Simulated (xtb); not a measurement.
## Run report: BSiNH$_{6}$SO, property calculation

- system: BSiNH$_{6}$SO, SMILES NB(S)O[SiH3]
- method: GFN2-xTB (xtb 6.7.1 later snapshot)

The geometry comes from this level: GFN2-xTB.

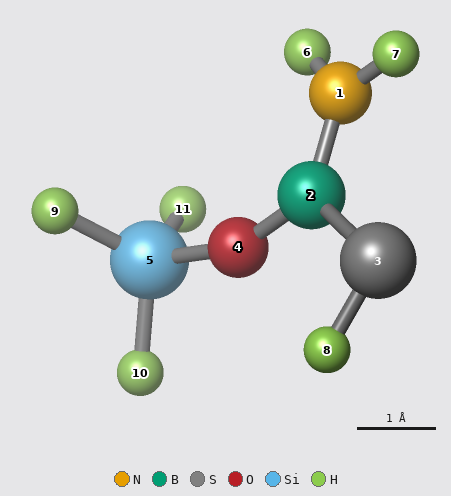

Figure 1. The structure as given in the input (ball-and-stick view, seen at a tilt; atoms are numbered from 1 in the order of the input). Bond lengths as drawn: B–N 1.40 Å, B–O 1.33 Å, B–S 1.83 Å, H–N 1.00 Å, H–S 1.32 Å, H–Si 1.46 to 1.47 Å and O–Si 1.61 Å.

## The input (mol.coord)
```
$coord
      0.587232393227      3.309401773012      1.112481769567  n
      1.506754228209      0.891591682860      0.585645023283  b
      4.865194394155      0.274577205908      1.125672057917  s
      0.065970339011     -0.981410365563     -0.294929556270  o
     -2.564037097676     -2.212453552189     -1.205475192160  si
     -1.232271508607      3.791546496449      0.868669304968  h
      1.672615490168      4.724409797871      1.761961741340  h
      4.822222022081     -2.117230252769      0.389378067979  h
     -3.964248566979     -2.922348068166      1.070321979727  h
     -1.757558679469     -4.380045006180     -2.711416838136  h
     -4.001873014120     -0.378039711231     -2.702308358215  h
$end
```

## File .CHRG
```
0
```

## File .UHF
```
0
```

Run as:
```bash
xtb mol.coord --esp > out.txt 2> xtb.err
```

## What the program printed
```
* xtb version 6.7.1
   ID    Z sym.   atoms
    1    7 n      1
    2    5 b      2
    3   16 s      3
    4    8 o      4
    5   14 si     5
    6    1 h      6-11

           -------------------------------------------------
          |                Calculation Setup                |
           -------------------------------------------------

          program call               : xtb mol.coord --esp
          coordinate file            : mol.coord
          omp threads                :                     1

           -------------------------------------------------
          |                 G F N 2 - x T B                 |
           -------------------------------------------------

      * Hamiltonian:
        H0-scaling (s, p, d)           1.850000    2.230000    2.230000
        zeta-weighting                 0.500000
      * Dispersion:
        s8                             2.700000
        a1                             0.520000
        a2                             5.000000
        s9                             5.000000
      * Repulsion:
        kExp                           1.500000    1.000000
        rExp                           1.000000
      * Coulomb:
        alpha                          2.000000
        third order                    shell-resolved
        anisotropic                    true
        a3                             3.000000
        a5                             4.000000
        cn-shift                       1.200000
        cn-exp                         4.000000
        max-rad                        5.000000

          ...................................................
          :                      SETUP                      :
          :.................................................:
          :  # basis functions                  38          :
          :  # atomic orbitals                  36          :
          :  # shells                           18          :
          :  # electrons                        30          :
          :  max. iterations                   250          :
          :  Hamiltonian                  GFN2-xTB          :
          :  restarted?                      false          :
          :  GBSA solvation                  false          :
          :  PC potential                    false          :
          :  electronic temp.          300.0000000     K    :
          :  accuracy                    1.0000000          :
          :  -> integral cutoff          0.2500000E+02      :
          :  -> integral neglect         0.1000000E-07      :
          :  -> SCF convergence          0.1000000E-05 Eh   :
          :  -> wf. convergence          0.1000000E-03 e    :
          :  Broyden damping             0.4000000          :
          :  net charge                          0          :
          :  unpaired electrons                  0          :
          ...................................................

 iter      E             dE          RMSdq      gap      omega  full diag
   1    -16.3252851 -0.163253E+02  0.841E+00    5.17       0.0  T
   2    -16.5166826 -0.191398E+00  0.558E+00    4.49       1.0  T
   3    -16.5214831 -0.480044E-02  0.247E+00    4.80       1.0  T
   4    -16.5393999 -0.179168E-01  0.175E+00    4.71       1.0  T
   5    -16.5494223 -0.100224E-01  0.730E-01    4.94       1.0  T
   6    -16.5500977 -0.675446E-03  0.254E-01    4.96       1.0  T
   7    -16.5501385 -0.407314E-04  0.615E-02    4.96       1.0  T
   8    -16.5501412 -0.274333E-05  0.309E-02    4.95       1.0  T
   9    -16.5501422 -0.967346E-06  0.159E-02    4.95       1.9  T
  10    -16.5501437 -0.150438E-05  0.635E-03    4.95       4.7  T
  11    -16.5501441 -0.380134E-06  0.163E-03    4.95      18.5  T
  12    -16.5501441 -0.211179E-07  0.467E-04    4.95      64.6  T
  13    -16.5501441 -0.213859E-09  0.101E-04    4.95     298.6  T

   *** convergence criteria satisfied after 13 iterations ***

         #    Occupation            Energy/Eh            Energy/eV
      -------------------------------------------------------------
         1        2.0000           -0.7616101             -20.7245
       ...           ...                  ...                  ...
         9        2.0000           -0.4895874             -13.3224
        10        2.0000           -0.4717744             -12.8376
        11        2.0000           -0.4358542             -11.8602
        12        2.0000           -0.4293157             -11.6823
        13        2.0000           -0.4167977             -11.3416
        14        2.0000           -0.4115735             -11.1995
        15        2.0000           -0.3697048             -10.0602 (HOMO)
        16                         -0.1877138              -5.1080 (LUMO)
        17                         -0.1859968              -5.0612
        18                         -0.1696133              -4.6154
        19                         -0.1524147              -4.1474
        20                         -0.1484258              -4.0389
       ...                                ...                  ...
        36                          0.8863740              24.1195
      -------------------------------------------------------------
                  HL-Gap            0.1819911 Eh            4.9522 eV
             Fermi-level           -0.2787093 Eh           -7.5841 eV

 SCC (total)                   0 d,  0 h,  0 min,  0.011 sec
 SCC setup                      ...        0 min,  0.000 sec (  1.275%)
 Dispersion                     ...        0 min,  0.000 sec (  0.692%)
 classical contributions        ...        0 min,  0.000 sec (  0.128%)
 integral evaluation            ...        0 min,  0.001 sec ( 12.188%)
 iterations                     ...        0 min,  0.007 sec ( 60.073%)
 molecular gradient             ...        0 min,  0.003 sec ( 24.609%)
 printout                       ...        0 min,  0.000 sec (  0.892%)

         :::::::::::::::::::::::::::::::::::::::::::::::::::::
         ::                     SUMMARY                     ::
         :::::::::::::::::::::::::::::::::::::::::::::::::::::
         :: total energy             -16.412136267456 Eh    ::
         :: gradient norm              0.000394406593 Eh/a0 ::
         :: HOMO-LUMO gap              4.952228564011 eV    ::
         ::.................................................::
         :: SCC energy               -16.550130378644 Eh    ::
         :: -> isotropic ES            0.078315181743 Eh    ::
         :: -> anisotropic ES         -0.000867053311 Eh    ::
         :: -> anisotropic XC          0.002068112390 Eh    ::
         :: -> dispersion             -0.006829448834 Eh    ::
         :: repulsion energy           0.137994111189 Eh    ::
         :: add. restraining           0.000000000000 Eh    ::
         :: total charge              -0.000000000000 e     ::
         :::::::::::::::::::::::::::::::::::::::::::::::::::::

           -------------------------------------------------
          |                Property Printout                |
           -------------------------------------------------

    * Orbital Energies and Occupations

         #    Occupation            Energy/Eh            Energy/eV
      -------------------------------------------------------------
         1        2.0000           -0.7616101             -20.7245
       ...           ...                  ...                  ...
         3        2.0000           -0.6593339             -17.9414
         4        2.0000           -0.6167112             -16.7816
         5        2.0000           -0.5527550             -15.0412
         6        2.0000           -0.5410090             -14.7216
         7        2.0000           -0.5191176             -14.1259
         8        2.0000           -0.5137805             -13.9807
         9        2.0000           -0.4895874             -13.3224
        10        2.0000           -0.4717744             -12.8376
        11        2.0000           -0.4358542             -11.8602
        12        2.0000           -0.4293157             -11.6823
        13        2.0000           -0.4167977             -11.3416
        14        2.0000           -0.4115735             -11.1995
        15        2.0000           -0.3697048             -10.0602 (HOMO)
        16                         -0.1877138              -5.1080 (LUMO)
        17                         -0.1859968              -5.0612
        18                         -0.1696133              -4.6154
        19                         -0.1524147              -4.1474
        20                         -0.1484258              -4.0389
        21                         -0.0638036              -1.7362
        22                         -0.0207479              -0.5646
        23                         -0.0018761              -0.0511
        24                          0.0039953               0.1087
        25                          0.0066728               0.1816
        26                          0.0585944               1.5944
       ...                                ...                  ...
        36                          0.8863740              24.1195
      -------------------------------------------------------------
                  HL-Gap            0.1819911 Eh            4.9522 eV
             Fermi-level           -0.2787093 Eh           -7.5841 eV

     #   Z          covCN         q      C6AA      α(0)
     1   7          2.575    -0.373    29.649     8.087
     2   5          2.547     0.426    16.380     6.955
     3  16          1.839    -0.372   157.384    21.115
     4   8          1.563    -0.424    21.389     6.240
     5  14          3.547     0.506    98.976    19.168
     6   1          0.860     0.168     1.288     1.778
     7   1          0.860     0.179     1.222     1.732
     8   1          0.923     0.167     1.285     1.773
     9   1          0.918    -0.091     5.259     3.587
    10   1          0.919    -0.087     5.114     3.537
    11   1          0.918    -0.097     5.464     3.656

 Mol. C6AA /au·bohr⁶  :       2168.521508
 Mol. C8AA /au·bohr⁸  :      77113.914418
 Mol. α(0) /au        :         77.626568

Wiberg/Mayer (AO) data.
largest (>0.10) Wiberg bond orders for each atom

 ---------------------------------------------------------------------------
     #   Z sym  total        # sym  WBO       # sym  WBO       # sym  WBO
 ---------------------------------------------------------------------------
     1   7      3.297 --     2      1.280     6      0.956     7      0.955
     2   5      3.442 --     1      1.280     4      1.133     3      0.995
     3  16      2.061 --     2      0.995     8      0.959
     4   8      2.380 --     2      1.133     5      1.087
     5  14      3.841 --     4      1.087    10      0.895     9      0.894
                            11      0.893
     6   1      0.972 --     1      0.956
     7   1      0.968 --     1      0.955
     8   1      0.972 --     3      0.959
     9   1      0.992 --     5      0.894
    10   1      0.992 --     5      0.895
    11   1      0.991 --     5      0.893
 ---------------------------------------------------------------------------

Topologies differ in total number of bonds
Writing topology from bond orders to xtbtopo.mol

molecular dipole:
                 x           y           z       tot (Debye)
 q only:       -0.914       0.148      -0.144
   full:       -1.238       0.240      -0.191       3.242
molecular quadrupole (traceless):
                xx          xy          yy          xz          yz          zz
 q only:       -4.340      -1.041       5.030      -1.125       1.528      -0.690
  q+dip:      -10.220      -4.016       8.598      -3.928       1.089       1.621
   full:       -9.477      -2.891       8.589      -3.189       1.540       0.888

 ESP plotting routine
 writing <xtb_esp.dat> and <xtb_esp_profile.dat>
 generated          327  surface points
 computing CAO density maxtrix ...
 computing primitive pair data ...
 number of prim pairs        6229
         327  points read.
 computing ESP ...
maximum/minimum/av ESP value :    0.050452   -0.062595    0.009345

           -------------------------------------------------
          | TOTAL ENERGY              -16.412136267456 Eh   |
          | GRADIENT NORM               0.000394406593 Eh/α |
          | HOMO-LUMO GAP               4.952228564011 eV   |
           -------------------------------------------------

------------------------------------------------------------------------
------------------------------------------------------------------------
 total:
 *  cpu-time:     0 d,  0 h,  0 min,  0.949 sec
 * ratio c/w:     0.996 speedup
 SCF:
 *  cpu-time:     0 d,  0 h,  0 min,  0.011 sec
 * ratio c/w:     1.000 speedup
```

## Standard error
```
normal termination of xtb
```

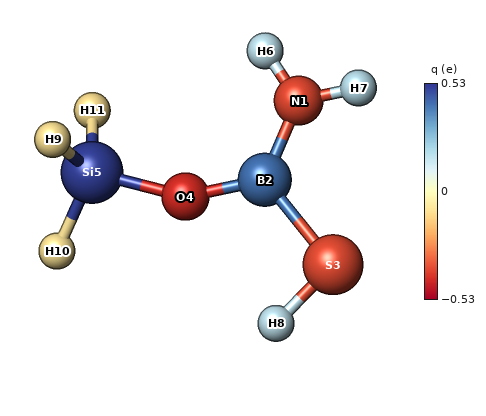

Figure 2. Mulliken charges, as the colour of each atom (ball-and-stick view, seen at a tilt; atoms are numbered from 1 in the order of the input). By element: N −0.37, B +0.43, S −0.37, O −0.42, Si +0.51 and H −0.10 to +0.18 e.

## Key numbers

```json
{"quantity": "outcome", "value": "converged"}
{"quantity": "electrons treated", "value": "30"}
{"quantity": "total energy", "value": "−16.412136 hartree"}
{"quantity": "dispersion energy", "value": "−0.006829 hartree"}
{"quantity": "basis functions", "value": "38"}
{"quantity": "HOMO", "value": "−10.06 eV"}
{"quantity": "LUMO", "value": "−5.11 eV"}
{"quantity": "dipole moment", "value": "3.24 D"}
{"quantity": "hardware", "value": "1 thread of Arm Neoverse N1, 98 GiB of memory available, shared host"}
{"quantity": "wall time", "value": "0.97 s"}
{"quantity": "peak memory", "value": "0.072 GiB"}
```
